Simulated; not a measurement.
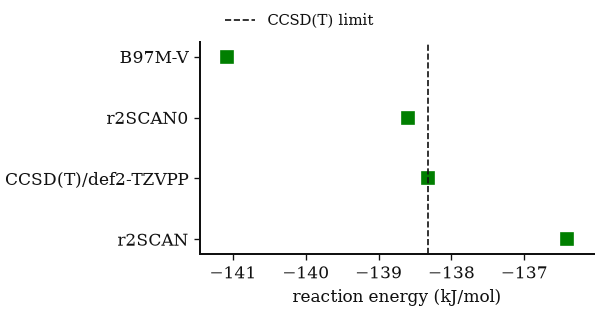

Electronic reaction energy of CH₆O₂Si (C[SiH](O)O) + SiHOF₃ (O[Si](F)(F)F) → Si₂H₃O₃F₃ (O[SiH](O)O[Si](F)(F)F) + CH₄ (C) (SMILES in brackets) at several levels (functionals in def2-TZVPP unless a basis is named), isolated molecules at PBE0-D4 triple-zeta geometries, minima by their frequencies, no zero-point or thermal terms. The line is frozen-core CCSD(T) at the basis limit (MP2 extrapolated from triple and quadruple zeta, plus CCSD(T) less MP2 in a smaller set). No dispersion term is added to r2SCAN0 and r2SCAN. The distance of CCSD(T)/def2-TZVPP to the limit includes basis error.

Q: What range do the values span, the line included?

A: From −141.1 kJ/mol (B97M-V) to −136.4 kJ/mol (r2SCAN).

Q: Give the values.

A:
```csv
level,kJ/mol,less CCSD(T) limit
B97M-V,−141.1,−2.8
r2SCAN0,−138.6,−0.3
CCSD(T)/def2-TZVPP,−138.3,0.0
r2SCAN,−136.4,1.9
CCSD(T) limit,−138.3,0.0
```

Known limits of this run: one conformer of each flexible molecule.
